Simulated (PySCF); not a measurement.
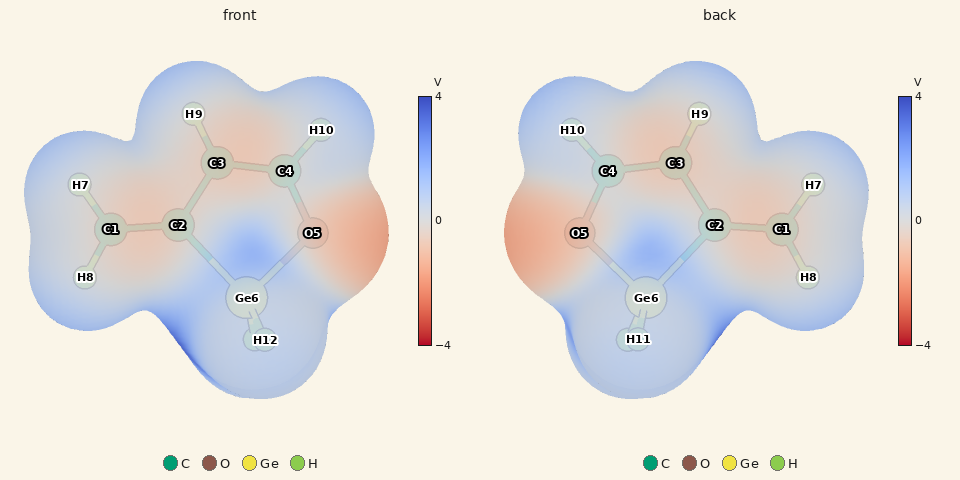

C$_{4}$H$_{6}$GeO (SMILES C=[C]1C=C[O][GeH2]1). The molecular electrostatic potential painted on the density surface at 0.004 e/bohr³, seen from the front and from behind; the colour scale runs from red (negative) to blue (positive).

Geometry: GFN2-xTB.

Level of theory: wB97X-D/def2-SVPD, SCF density, gas phase in PySCF.

```xyz
12

C     1.9634   -0.2801   -0.3316
C     0.6572   -0.1272   -0.1157
C    -0.3285   -1.1891   -0.0523
C    -1.5864   -0.7965    0.1771
O    -1.8981    0.5053    0.3373
Ge   -0.3865    1.5188    0.1873
H     2.3947   -1.2582   -0.4819
H     2.6401    0.5565   -0.3657
H    -0.0542   -2.2210   -0.1835
H    -2.4371   -1.4600    0.2531
H    -0.6717    2.4789   -0.9415
H    -0.2917    2.2720    1.4914
```

**Which sites attract a positive test charge, and which a negative one?**

A positive charge is drawn to the negative regions and a negative charge to the positive ones. The most negative region (about −1.6 V) lies over O5, the most positive (about +3.2 V) over Ge6. O5 is a likely acceptor of a hydrogen bond.

Time and hardware: the TDDFT wB97X-D/def2-SVPD run behind this (12 atoms in its input) took 35 s of wall time on one thread of Arm Neoverse V1, with a peak memory of 0.75 GiB. The host was shared with other jobs.
